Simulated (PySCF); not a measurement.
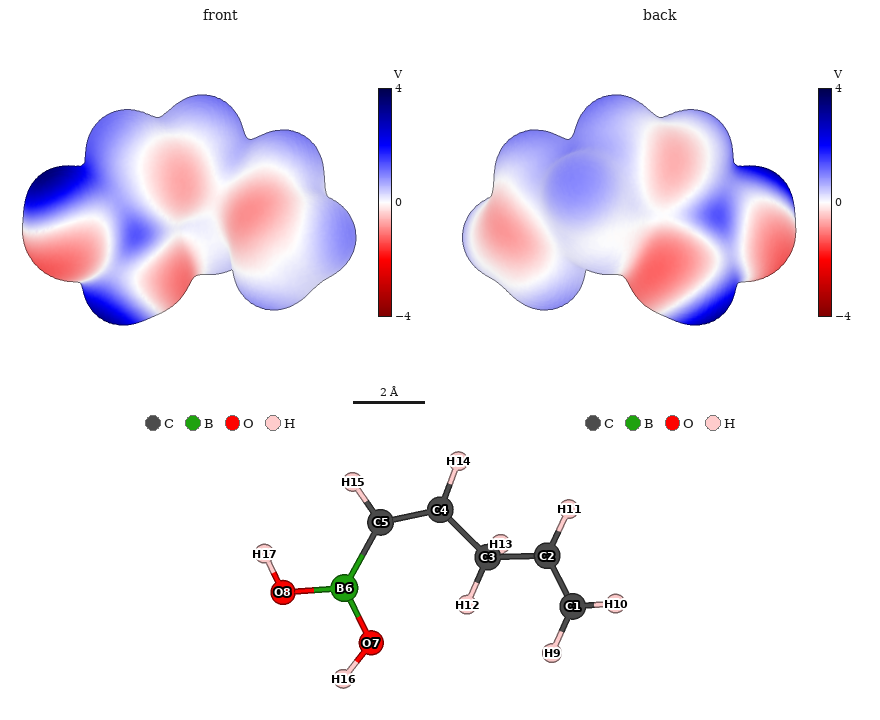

C5H9BO2. The electrostatic potential painted on the density surface at 0.004 e/bohr³, seen from the front and from behind; the colour scale runs from red (negative) to blue (positive). The bare structure is drawn below in the same view.

Geometry: GFN2-xTB.

Method: PySCF, B3LYP/def2-SVPD, SCF density, gas phase.

```xyz
17

C     2.4386   -1.5055    0.0362
C     2.1518   -0.2183    0.0415
C     0.8835    0.3645   -0.5055
C     0.2182    1.2241    0.5198
C    -1.0290    1.0856    0.9647
B    -2.1127    0.0237    0.5552
O    -1.8970   -0.9091   -0.4012
O    -3.3385    0.0036    1.1620
H     1.7579   -2.2315   -0.3764
H     3.3626   -1.8885    0.4361
H     2.8488    0.4960    0.4633
H     0.2069   -0.4212   -0.8330
H     1.1380    0.9960   -1.3652
H     0.8478    2.0144    0.9178
H    -1.3496    1.8006    1.7190
H    -2.6510   -1.4862   -0.5315
H    -3.4833    0.6639    1.8368
```

Q: Which sites attract a positive test charge, and which a negative one?

A: A positive charge is drawn to the negative regions and a negative charge to the positive ones. The most negative region (about −1.3 V) lies over O8, the most positive (about +3.3 V) over H17. O8 is a likely acceptor of a hydrogen bond.

Q: What dipole moment does the calculation give?

A: Its dipole moment is 1.13 D.

Run time: the TDDFT B3LYP/def2-SVPD run behind this (17 atoms in its input) took 1.9 min of wall time on one thread of Intel Xeon at 2.5 GHz, with a peak memory of 1 GiB. The host was shared with other jobs.
